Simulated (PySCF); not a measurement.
C6H9N (SMILES N#CC1CCCC1)

```xyz
16

N     3.1628   -0.1709    1.0514
C     2.2170   -0.0028    0.4045
C     1.0134    0.2015   -0.3935
C     0.0300    1.2246    0.2496
C    -1.1761    0.3937    0.6847
C    -1.2589   -0.6881   -0.3866
C     0.1978   -1.1117   -0.5637
H     1.3485    0.5736   -1.3750
H    -0.2723    1.9530   -0.5184
H     0.4936    1.7914    1.0691
H    -2.0935    0.9935    0.7798
H    -0.9840   -0.0700    1.6670
H    -1.9149   -1.5291   -0.1169
H    -1.6492   -0.2565   -1.3244
H     0.4792   -1.8221    0.2290
H     0.4049   -1.6022   -1.5256
```

Geometry: PBE0-D3(BJ)/def2-SVP.

Theory: PySCF 2.14.0, wB97X-D/pcSseg-1, SCF density, in a chloroform solvent model, non-relativistic.

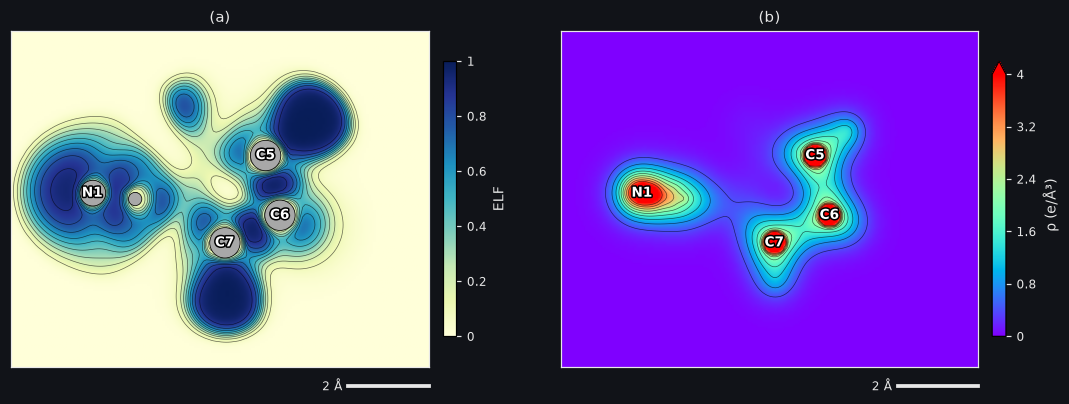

Figure 1. (a) electron localisation function; (b) total electron density on the plane of atoms C5, C6 and C7. Grey discs cover the atomic cores in the ELF map.

Read the bonding off the picture.

Atoms in the plane: N and C. C–C (1.52 Å): the density is about 1.7 e/Å³ at the midpoint; the ELF peaks at about 0.95 between the atoms (a shared electron pair). The ELF also peaks beside N1, away from the bonds: lone-pair regions.

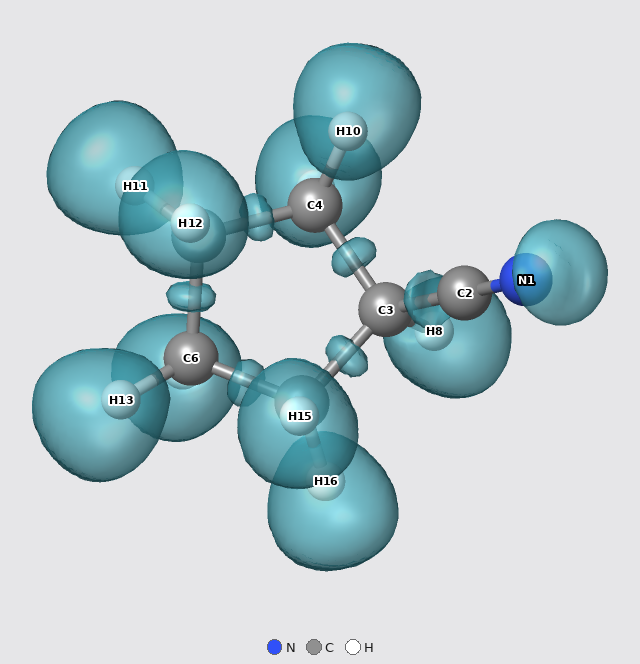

Figure 2. Isosurface of the ELF at 0.9 (cyan), seen at a tilt. Only the valence region is drawn (cores and ρ < 0.01 e/Å³ removed).

What do the ELF domains correspond to?

At this value the surface marks out six regions between bonded C–C atoms (shared pairs), nine regions around hydrogen nuclei and one lobe on N, pointing away from the bonds (lone pairs).


C–N (1.16 Å): the ELF peaks at about 0.85 between the atoms: a multiple bond. C–C (1.46 Å): the ELF peaks at about 0.95 between the atoms; a covalent bond.

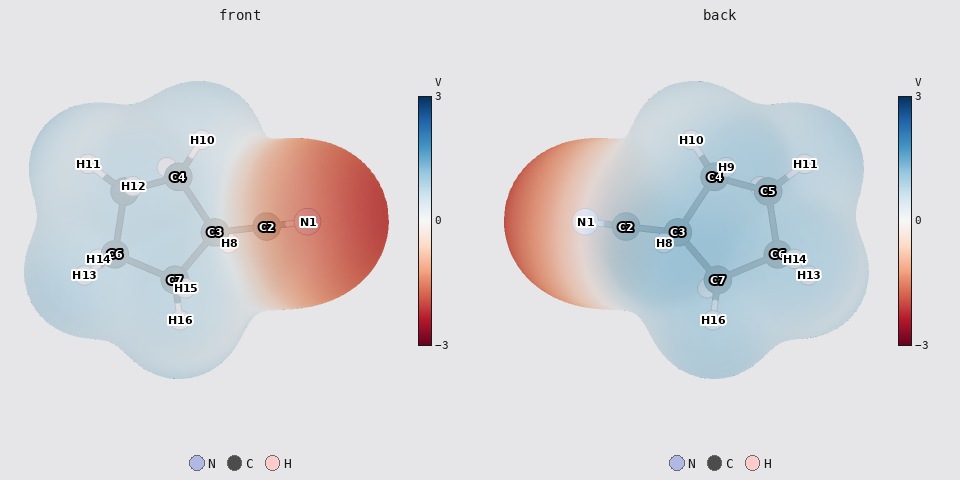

Figure 3. The electrostatic potential painted on the density surface at 0.001 e/bohr³, seen from the front and from behind; the colour scale runs from red (negative) to blue (positive).

Describe the electrostatic potential map.

The most negative region (about −2.1 V) lies over N1, the most positive (about +1.2 V) over H8. N1 is a likely acceptor of a hydrogen bond.

How polar is the molecule by this calculation?

Its dipole moment is 5.25 D.

Cost: the wB97X-D/pcSseg-1 NMR shielding run behind this (16 atoms in its input) needed 28 s of wall time on one thread of Arm Neoverse V1, with a peak memory of 1.1 GiB. The host was shared, so the time is rough.
